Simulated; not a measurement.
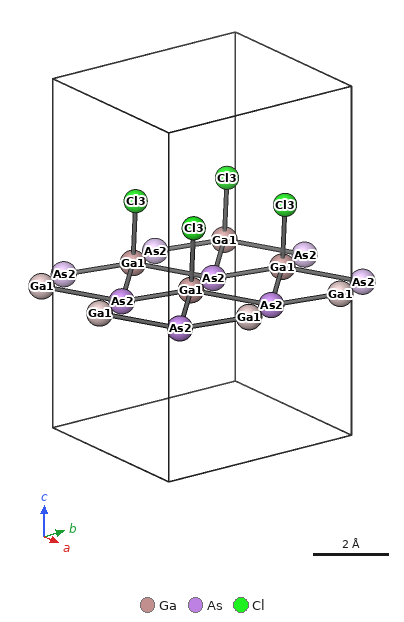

The structure as given in the input (ball-and-stick view of the 2 × 2 repeat of the cell, with the vacuum cut short, seen slightly off an axis; neighbours outside the cell are drawn fainter; atoms are numbered from 1 in the order of the input). An atom can appear more than once, as a periodic image. Near neighbours in the periodic cell (some may lie outside the picture): Ga has 3 As at 2.40 Å and 1 Cl at 2.25 Å; As has 3 Ga at 2.40 Å; Cl has 1 Ga at 2.25 Å.

GaAsCl: geometry relaxation (part 1 of 2)

The run: geometry relaxation of GaAsCl (slab, 3 atoms in the cell). Method and program: DFT PBE+D3(BJ), scalar-relativistic, plane waves, PAW, PAW set soft_1, spin-polarised.

The input holds or restrains some coordinates. Forces given for the steps count only the free coordinates. Figures and captions count atoms from 1; the log counts them from 0 in places.

## Input
```yaml
crystal:
  lattice:
    - [4.0241507487, 0.0, 0.0]
    - [-2.0120753743, 3.485016777, 0.0]
    - [0.0, 0.0, 16.0876032423]
  atoms:
    - { symbol: Ga, position: [0.3333333333, 0.6666666667, 0.2851638727] }
    - { symbol: As, position: [0.6666666667, 0.3333333333, 0.248638653] }
    - { symbol: Cl, position: [0.5555555556, 1.5555555556, 0.4043278713], spin: 1.0 }
basis:
  ecutwfc: 420
kpoints:
  mp_grid: { grid: [9, 9, 1] }
hamiltonian:
  xc: pbe
  pseudopotentials: { kind: paw, paw: { folder: soft_1 } }
  dispersion: d3bj
scf:
  occupations: { method: gaussian, width: 0.05 }
output:
  forces: true
  eigenvalues: true
  populations: true
magnetization:
  spin_polarized: true
relax:
  adjacent_minimum: "off"
  f_tol: 0.025
  max_steps: 16
  constraints: [{ sites: [0, 1] }, { sites: [2], fix: xy }]
efield:
  axis: 3
  dipole_correction: true
  ramp_width: 0.04
```

Launch command:
```bash
dft run input.yaml --threads 1 --pin off --max-ram 3072MiB --backend cpu --events-out ev --progress --plain --runs-dir out
```

## Output
```
Engine: dft, aarch64-unknown-linux-gnu
Pseudopotentials: kind: paw
Pseudopotential: Ga, paw, valence charge 13, recommended cutoff 420 eV (normal), [file]
Pseudopotential: As, paw, valence charge 15, recommended cutoff 420 eV (normal), [file]
Pseudopotential: Cl, paw, valence charge 7, recommended cutoff 420 eV (normal), [file]
Functional definition: PBE
  parameter kappa = 0.804
  parameter beta = 0.06672455060314922
  exchange = pbe_x(kappa = kappa, mu = beta*pi^2/3)
  correlation = pbe_c(beta = beta)
Crystal: 3 atoms, lattice volume = 225.616 Å³
Basis set: ecut = 420 eV, 4421 PW (Γ), exchange–correlation on 54×54×216 points (8 copies of the dense FFT grid, shifted against one another)
Bands: 22, of which v1, the nominal top of the filled ones, is band 18 counted from 1 (17 counted from 0)
Symmetry: 1 space group operations
k-points: 41 of 81 (time reversal used)
Non-local potential: Ga, projectors of the file, l = 0: 2, l = 1: 2, l = 2: 3, l = 3: 1
Non-local potential: As, projectors of the file, l = 0: 2, l = 1: 2, l = 2: 3, l = 3: 1
Non-local potential: Cl, projectors of the file, l = 0: 2, l = 1: 2, l = 2: 1
PAW form: soft (Blöchl's): semilocal exchange-correlation on the pseudo side does not see the compensation charge
PAW one-centre angular grid: Ga, 590 points (default); XC on 64 Gauss nodes
PAW one-centre angular grid: As, 590 points (default); XC on 64 Gauss nodes
PAW one-centre angular grid: Cl, 110 points (default); XC on 64 Gauss nodes
Initial density: superposition of atomic densities (neutral atoms: chi_scale 0, normalization atom)
Starting moments: Σ|m| = 1 μB on 1 of 3 sites
Initial wavefunctions: pseudopotential atomic-orbital guess
Functional: x = pbe(κ = 0.804, μ = 0.2195149727645171), c = pbe(β = 0.06672455060314922)
iter 1 solved again at ethr=2.85e-3 eV; its pass at ethr=3.10e-3 eV (dr2=9.96e-1 eV) is discarded
SCF iter   1: F=—  HF=-9719.567299 eV  |F-HF|=—  |Δ(HF+E_count)|=         —  Δρ=1.61e-2 (↑1.05e-2 ↓1.61e-2)  dr2=9.89e-1  dr2_m=1.88e-1  M=0.349 μB ∫|m|=0.388 μB  β_m=0.30  ethr=2.85e-3  p=0.000 e·Å  D=3.86e-6 V/Å  ΔV_dip=-0.00 eV  dr2_dipole=7.90e-2  V_vac-E_F(+/−)=5.92/5.92 eV  ⟨swp⟩=1.0  Hψ=12759  notcnv=0
efield: sawtooth ramp at fractional position 0.8065 (placed from the atoms, in the widest stretch of the axis that holds none; the zero of the levels goes with the place), width 0.0400; the density the first Hamiltonian is built on has a dipole p = 0.000 e·Å; the dipole correction subtracts the counter field D = 3.86e-6 V/Å, which shifts the + side's vacuum level by -0.00 eV against the − side's; the planar-averaged density in the ramp window peaks in size at 4.6e-6 e/Å³
preconditioner: auto → LDOS  [metal: Δε(μ)=0.009 eV  Ē_g=13.593 eV  σ=0.050 eV  W_gap=0.10  n_scr=40 (ndim 8)  ℏωp=12.4 eV  f_vac=0.634  D(μ)=3.16/eV (n_scr^D=8)]
spin=Collinear: LDOS preconditioning applied to the charge; magnetization (m = ρ↑ − ρ↓) channel mixes plain (no charge-response kernel on spin).
SCF iter   2: F=—  HF=-9719.540018 eV  |F-HF|=—  |Δ(HF+E_count)|=   2.73e-2  Δρ=1.16e-2 (↑7.33e-3 ↓1.16e-2)  dr2=5.68e-1  dr2_m=9.83e-2  M=0.367 μB ∫|m|=0.396 μB  β_m=0.30  ethr=2.83e-3  p=-0.005 e·Å  D=-4.19e-3 V/Å  ΔV_dip=0.07 eV  dr2_dipole=7.67e-2  V_vac-E_F(+/−)=5.82/5.75 eV  ⟨swp⟩=2.0  Hψ=2168  notcnv=0  κ⁻¹=1.0e0(r=1)
SCF iter   3: F=—  HF=-9719.507538 eV  |F-HF|=—  |Δ(HF+E_count)|=   3.25e-2  Δρ=6.49e-3 (↑4.43e-3 ↓6.49e-3)  dr2=1.79e-1  dr2_m=5.04e-2  M=0.398 μB ∫|m|=0.422 μB  β_m=0.30  ethr=1.62e-3  p=-0.022 e·Å  D=-1.80e-2 V/Å  ΔV_dip=0.29 eV  dr2_dipole=5.43e-2  V_vac-E_F(+/−)=5.64/5.35 eV  ⟨swp⟩=3.5  Hψ=3015  notcnv=0  κ⁻¹=1.1e-2(r=2)
SCF iter   4: F=—  HF=-9719.515752 eV  |F-HF|=—  |Δ(HF+E_count)|=   8.21e-3  Δρ=4.59e-3 (↑3.30e-3 ↓4.59e-3)  dr2=6.36e-2  dr2_m=2.61e-2  M=0.440 μB ∫|m|=0.460 μB  β_m=0.30  ethr=5.11e-4  p=-0.051 e·Å  D=-4.10e-2 V/Å  ΔV_dip=0.66 eV  dr2_dipole=1.89e-2  V_vac-E_F(+/−)=5.68/5.02 eV  ⟨swp⟩=2.9  Hψ=3608  notcnv=0  defer=5  κ⁻¹=1.3e-3(r=3)
SCF iter   5: F=—  HF=-9719.513904 eV  |F-HF|=—  |Δ(HF+E_count)|=   1.85e-3  Δρ=3.31e-3 (↑2.68e-3 ↓3.31e-3)  dr2=2.28e-2  dr2_m=1.38e-2  M=0.485 μB ∫|m|=0.502 μB  β_m=0.30  ethr=1.82e-4  p=-0.074 e·Å  D=-5.94e-2 V/Å  ΔV_dip=0.96 eV  dr2_dipole=4.57e-3  V_vac-E_F(+/−)=5.71/4.76 eV  ⟨swp⟩=2.8  Hψ=3380  notcnv=0  defer=13  κ⁻¹=1.0e-3(r=4)
SCF iter   6: F=—  HF=-9719.521004 eV  |F-HF|=—  |Δ(HF+E_count)|=   7.10e-3  Δρ=2.55e-3 (↑1.65e-3 ↓2.55e-3)  dr2=7.64e-3  dr2_m=8.11e-3  M=0.537 μB ∫|m|=0.552 μB  β_m=0.30  ethr=6.52e-5  p=-0.088 e·Å  D=-7.08e-2 V/Å  ΔV_dip=1.14 eV  dr2_dipole=9.25e-4  V_vac-E_F(+/−)=5.80/4.66 eV  ⟨swp⟩=2.2  Hψ=2399  notcnv=0  defer=14  κ⁻¹=5.5e-4(r=5)
SCF iter   7: F=—  HF=-9719.527189 eV  |F-HF|=—  |Δ(HF+E_count)|=   6.19e-3  Δρ=1.92e-3 (↑1.44e-3 ↓1.92e-3)  dr2=2.27e-3  dr2_m=5.60e-3  M=0.596 μB ∫|m|=0.610 μB  β_m=0.30  ethr=2.18e-5  p=-0.100 e·Å  D=-8.03e-2 V/Å  ΔV_dip=1.29 eV  dr2_dipole=6.65e-7  V_vac-E_F(+/−)=5.86/4.57 eV  ⟨swp⟩=2.3  Hψ=2646  notcnv=0  defer=14  κ⁻¹=2.2e-4(r=6)
SCF iter   8: F=—  HF=-9719.533400 eV  |F-HF|=—  |Δ(HF+E_count)|=   6.21e-3  Δρ=1.66e-3 (↑1.49e-3 ↓1.66e-3)  dr2=1.33e-3  dr2_m=5.04e-3  M=0.659 μB ∫|m|=0.673 μB  β_m=1.00  ethr=6.49e-6  p=-0.095 e·Å  D=-7.63e-2 V/Å  ΔV_dip=1.23 eV  dr2_dipole=2.29e-4  V_vac-E_F(+/−)=5.90/4.67 eV  ⟨swp⟩=2.5  Hψ=3431  notcnv=0  defer=14  κ⁻¹=1.6e-5(r=7)
SCF iter   9: F=—  HF=-9719.553317 eV  |F-HF|=—  |Δ(HF+E_count)|=   1.99e-2  Δρ=1.78e-3 (↑1.78e-3 ↓1.66e-3)  dr2=6.13e-4  dr2_m=6.02e-3  M=0.866 μB ∫|m|=0.881 μB  β_m=1.00  ethr=3.80e-6  p=-0.101 e·Å  D=-8.11e-2 V/Å  ΔV_dip=1.30 eV  dr2_dipole=9.68e-6  V_vac-E_F(+/−)=5.95/4.64 eV  ⟨swp⟩=2.6  Hψ=3700  notcnv=0  defer=14  κ⁻¹=1.2e-5(r=8)
SCF iter  10: F=—  HF=-9719.572016 eV  |F-HF|=—  |Δ(HF+E_count)|=   1.87e-2  Δρ=1.27e-3 (↑1.27e-3 ↓9.72e-4)  dr2=1.56e-3  dr2_m=2.34e-3  M=0.982 μB ∫|m|=1.003 μB  β_m=1.00  ethr=1.75e-6  p=-0.101 e·Å  D=-8.08e-2 V/Å  ΔV_dip=1.30 eV  dr2_dipole=2.31e-6  V_vac-E_F(+/−)=5.97/4.67 eV  ⟨swp⟩=3.0  Hψ=4128  notcnv=0  defer=14  κ⁻¹=2.2e-5(r=8)
SCF iter  11: F=—  HF=-9719.576801 eV  |F-HF|=—  |Δ(HF+E_count)|=   4.79e-3  Δρ=6.31e-4 (↑6.31e-4 ↓4.01e-4)  dr2=1.98e-3  dr2_m=1.99e-4  M=0.999 μB ∫|m|=1.027 μB  β_m=1.00  ethr=1.75e-6  p=-0.101 e·Å  D=-8.10e-2 V/Å  ΔV_dip=1.30 eV  dr2_dipole=2.89e-5  V_vac-E_F(+/−)=5.99/4.68 eV  ⟨swp⟩=2.4  Hψ=3466  notcnv=0  defer=14  κ⁻¹=1.4e-4(r=8)
SCF iter  12: F=—  HF=-9719.576701 eV  |F-HF|=—  |Δ(HF+E_count)|=   1.00e-4  Δρ=5.23e-4 (↑5.23e-4 ↓3.85e-4)  dr2=2.03e-3  dr2_m=2.56e-5  M=1.000 μB ∫|m|=1.030 μB  β_m=1.20  ethr=1.75e-6  p=-0.102 e·Å  D=-8.18e-2 V/Å  ΔV_dip=1.32 eV  dr2_dipole=8.20e-7  V_vac-E_F(+/−)=6.01/4.69 eV  ⟨swp⟩=2.0  Hψ=2443  notcnv=0  defer=14
Mixer restart at iter 12: flushing history
spin-set hold released at iteration 12 (site moments contracting): the magnetisation degrees of freedom join the quasi-Newton model from the next iteration; the mixer history was flushed
SCF iter  13: F=—  HF=-9719.576096 eV  |F-HF|=—  |Δ(HF+E_count)|=   6.05e-4  Δρ=2.99e-4 (↑2.85e-4 ↓2.99e-4)  dr2=7.87e-4  dr2_m=5.24e-7  M=1.000 μB ∫|m|=1.031 μB  β_m=0.52  ethr=1.75e-6  p=-0.102 e·Å  D=-8.21e-2 V/Å  ΔV_dip=1.32 eV  dr2_dipole=2.02e-6  V_vac-E_F(+/−)=6.01/4.68 eV  ⟨swp⟩=2.0  Hψ=2323  notcnv=0  defer=14
density mixer auto → msr1: a metal under ldos (density of states about μ 0.49 of a free-electron gas's, 40 screened modes)
SCF iter  14: F=—  HF=-9719.575702 eV  |F-HF|=—  |Δ(HF+E_count)|=   3.94e-4  Δρ=1.53e-4 (↑7.85e-5 ↓1.53e-4)  dr2=4.87e-5  dr2_m=2.21e-5  M=1.000 μB ∫|m|=1.031 μB  β_m=0.64  ethr=1.75e-6  p=-0.102 e·Å  D=-8.19e-2 V/Å  ΔV_dip=1.32 eV  dr2_dipole=3.23e-6  V_vac-E_F(+/−)=5.99/4.67 eV  ⟨swp⟩=2.0  Hψ=2334  notcnv=0  defer=14
SCF iter  15: F=—  HF=-9719.575787 eV  |F-HF|=—  |Δ(HF+E_count)|=   8.46e-5  Δρ=6.61e-5 (↑5.19e-5 ↓6.61e-5)  dr2=1.19e-5  dr2_m=5.13e-6  M=0.999 μB ∫|m|=1.030 μB  β_m=0.62  ethr=4.46e-8  p=-0.102 e·Å  D=-8.18e-2 V/Å  ΔV_dip=1.32 eV  dr2_dipole=1.22e-6  V_vac-E_F(+/−)=5.98/4.67 eV  ⟨swp⟩=7.2  Hψ=10183  notcnv=0
SCF iter  16: F=—  HF=-9719.575801 eV  |F-HF|=—  |Δ(HF+E_count)|=   1.46e-5  Δρ=1.90e-5 (↑1.74e-5 ↓1.90e-5)  dr2=1.88e-6  dr2_m=4.30e-7  M=0.999 μB ∫|m|=1.030 μB  β_m=0.64  ethr=3.40e-8  p=-0.102 e·Å  D=-8.17e-2 V/Å  ΔV_dip=1.31 eV  dr2_dipole=4.01e-7  V_vac-E_F(+/−)=5.98/4.67 eV  ⟨swp⟩=8.6  Hψ=8342  notcnv=0
SCF iter  17: F=-9719.575802 eV  HF=-9719.575802 eV  |F-HF|=1.33e-8  |Δ(HF+E_count)|=   1.21e-6  Δρ=3.58e-6 (↑3.58e-6 ↓3.55e-6)  dr2=1.14e-7  dr2_m=1.14e-8  M=0.999 μB ∫|m|=1.029 μB  ethr=5.36e-9  p=-0.102 e·Å  D=-8.16e-2 V/Å  ΔV_dip=1.31 eV  dr2_dipole=1.88e-8  V_vac-E_F(+/−)=5.98/4.67 eV  ⟨swp⟩=7.0  Hψ=7191  notcnv=0
SCF 1 converged in 17 iterations: F = -9719.575802 eV  dr2 = 1.14e-7
  greatest PAW one-centre occupation: 0.999 electrons in one spin orbital (limit 2), on the As atom at site 1 (counted from 0), in its partial waves of l = 2
relax step   1: F+E_penalty+E_count = -9719.57580241 eV  Δ(F+E_penalty+E_count) = +0.000e0 eV  max|allowed force component| = 8.321e-1 eV/Å  Δτ_max = 0.0000 Å  (17 SCF iters, dr2 threshold 1.56e-5 eV, accepted)
Initial density: handed on by an earlier stage of this run
Starting moments: Σ|m| = 1 μB on 1 of 3 sites; this step starts from the density that it was given
Initial wavefunctions: those handed on with the density
iter 1 solved again at ethr=6.25e-5 eV; its pass at ethr=3.10e-3 eV (dr2=2.19e-2 eV) is discarded
SCF iter   1: F=—  HF=-9719.610905 eV  |F-HF|=—  |Δ(HF+E_count)|=         —  Δρ=1.34e-3 (↑8.75e-4 ↓1.34e-3)  dr2=2.20e-2  dr2_m=1.20e-3  M=1.000 μB ∫|m|=1.035 μB  β_m=1.20  ethr=6.25e-5  p=-0.102 e·Å  D=-8.16e-2 V/Å  ΔV_dip=1.31 eV  dr2_dipole=5.93e-3  V_vac-E_F(+/−)=6.10/4.78 eV  ⟨swp⟩=1.6  Hψ=6521  notcnv=0  defer=37
efield: sawtooth ramp at fractional position 0.8065 (handed on by an earlier solve), width 0.0400; the density the first Hamiltonian is built on has a dipole p = -0.102 e·Å; the dipole correction subtracts the counter field D = -8.16e-2 V/Å, which shifts the + side's vacuum level by +1.31 eV against the − side's; the planar-averaged density in the ramp window peaks in size at 5.5e-6 e/Å³
preconditioner: auto → Resta (q_TF=auto, 2.000 Å⁻¹)  ε∞=1.8  [insulator: Δε(μ)=0.177 eV  Ē_g=13.621 eV  σ=0.050 eV  W_gap=0.99  n_scr=40 (ndim 8)  ℏωp=12.4 eV  f_vac=0.641  D(μ)=0.04/eV (n_scr^D=0)  ε∞_Penn≈1.8  vacuum switching on, ρ_ref=1.3e-2 e/Å³]
spin=Collinear: Resta preconditioning applied to the charge; magnetization (m = ρ↑ − ρ↓) channel mixes plain (no charge-response kernel on spin).
SCF iter   2: F=—  HF=-9719.608334 eV  |F-HF|=—  |Δ(HF+E_count)|=   2.57e-3  Δρ=6.22e-4 (↑3.88e-4 ↓6.22e-4)  dr2=2.02e-3  dr2_m=1.16e-4  M=1.000 μB ∫|m|=1.032 μB  β_m=1.20  ethr=6.25e-5  p=-0.123 e·Å  D=-9.87e-2 V/Å  ΔV_dip=1.59 eV  dr2_dipole=1.36e-4  V_vac-E_F(+/−)=6.27/4.68 eV  ⟨swp⟩=2.7  Hψ=2425  notcnv=0  defer=37  κ⁻¹=1.0e0(r=1)
density mixer auto → broyden: gapped, with many states about μ (density of states about μ 0.50 of a free-electron gas's, 40 screened modes)
SCF iter   3: F=—  HF=-9719.608185 eV  |F-HF|=—  |Δ(HF+E_count)|=   1.49e-4  Δρ=3.17e-4 (↑3.01e-4 ↓3.17e-4)  dr2=6.10e-4  dr2_m=7.61e-7  M=1.000 μB ∫|m|=1.032 μB  β_m=1.20  ethr=5.76e-6  p=-0.120 e·Å  D=-9.64e-2 V/Å  ΔV_dip=1.55 eV  dr2_dipole=6.94e-7  V_vac-E_F(+/−)=6.25/4.70 eV  ⟨swp⟩=1.9  Hψ=2093  notcnv=0  defer=37  κ⁻¹=1.1e-2(r=2)
SCF iter   4: F=—  HF=-9719.608076 eV  |F-HF|=—  |Δ(HF+E_count)|=   1.10e-4  Δρ=1.26e-4 (↑1.26e-4 ↓1.19e-4)  dr2=1.15e-4  dr2_m=7.69e-7  M=1.000 μB ∫|m|=1.032 μB  β_m=1.20  ethr=1.74e-6  p=-0.120 e·Å  D=-9.59e-2 V/Å  ΔV_dip=1.54 eV  dr2_dipole=7.45e-6  V_vac-E_F(+/−)=6.25/4.71 eV  ⟨swp⟩=2.0  Hψ=2445  notcnv=0  defer=37  κ⁻¹=1.4e-3(r=3)
iter 5 did not close the SCF: its close was put off for a magnetic moment that had not settled (scf_convergence_deferred on its scf_iter line)
SCF iter   5: F=-9719.608062 eV  HF=-9719.608067 eV  |F-HF|=4.92e-6  |Δ(HF+E_count)|=   8.31e-6  Δρ=5.71e-5 (↑5.42e-5 ↓5.71e-5)  dr2=2.16e-5  dr2_m=1.61e-7  M=1.000 μB ∫|m|=1.032 μB  β_m=1.20  ethr=1.24e-7  p=-0.120 e·Å  D=-9.66e-2 V/Å  ΔV_dip=1.55 eV  dr2_dipole=1.55e-6  V_vac-E_F(+/−)=6.26/4.70 eV  ⟨swp⟩=7.9  Hψ=9220  notcnv=0  κ⁻¹=4.4e-4(r=4)
SCF iter   6: F=-9719.608068 eV  HF=-9719.608067 eV  |F-HF|=5.30e-7  |Δ(HF+E_count)|=   2.26e-7  Δρ=1.96e-5 (↑1.96e-5 ↓1.85e-5)  dr2=1.89e-6  dr2_m=3.98e-8  M=1.000 μB ∫|m|=1.032 μB  ethr=6.18e-8  p=-0.120 e·Å  D=-9.62e-2 V/Å  ΔV_dip=1.55 eV  dr2_dipole=1.41e-8  V_vac-E_F(+/−)=6.25/4.70 eV  ⟨swp⟩=4.2  Hψ=6704  notcnv=0
SCF 2 converged in 6 iterations: F = -9719.608068 eV  dr2 = 1.89e-6
relax step   2: F+E_penalty+E_count = -9719.60806801 eV  Δ(F+E_penalty+E_count) = -3.227e-2 eV  max|allowed force component| = 1.827e-1 eV/Å  Δτ_max = 0.0649 Å  (6 SCF iters, dr2 threshold 4.33e-5 eV, accepted)
```

Cost: a run of the PBE+D3(BJ) relaxation behind this (3 atoms in its input) needed 57 s (wall time) on one thread of AMD EPYC 9R45 (Zen 5), with a peak memory of 0.69 GiB. The host was shared with other jobs. The program was a development build.
